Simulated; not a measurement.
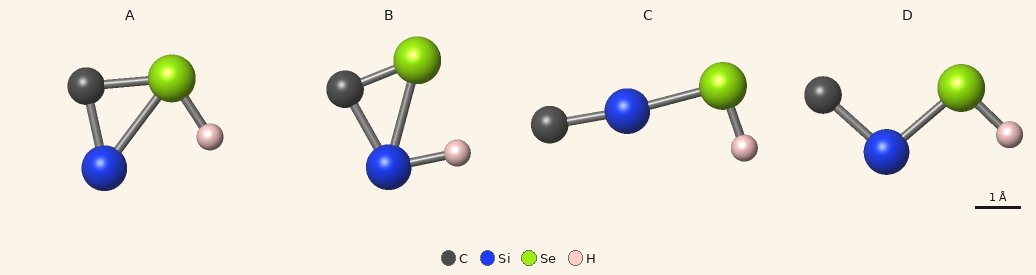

4 geometries from one relaxation of CHSeSi (charge +1), in shuffled order. The picture is a ball-and-stick view, seen face on.

Method: RKS PBE0-D4/def2-TZVP. (force threshold 0.005 eV/Å; at most 200 steps)

Question: Order the frames from highest to lowest energy.

Answer: C, D, A, B. They are steps 0, 12, 17, 29, at +2.773 eV, +2.615 eV, +0.481 eV relative to the last. The largest move after the best rigid fit is that of the C atom, 1.45 Å. Largest moves by element: C 1.45 Å, Si 1.33 Å, Se 1.19 Å, H 0.64 Å. Near-neighbour distances that change, for instance: C–Se 3.965 → 1.737 Å, H–Si 2.739 → 1.563 Å, H–Se 1.461 → 2.249 Å, Se–Si 2.209 → 2.464 Å. New bonds form, among them: C–Se (3.96 → 1.74 Å), H–Si (2.74 → 1.56 Å). Bonds break, among them: H–Se (1.46 → 2.25 Å). Bond angles that change, for instance: C–Si–Se 175.2° → 44.3°. The energy falls by 2.773 eV in 28 accepted moves (29 points after the start). Largest force component: 1.8 eV/Å at the start, 0.00054 eV/Å at the end. The line search rejected the trial step at point 18 of the run. The run took 65 s on 2 threads of Arm Neoverse V2, with other jobs on the host.
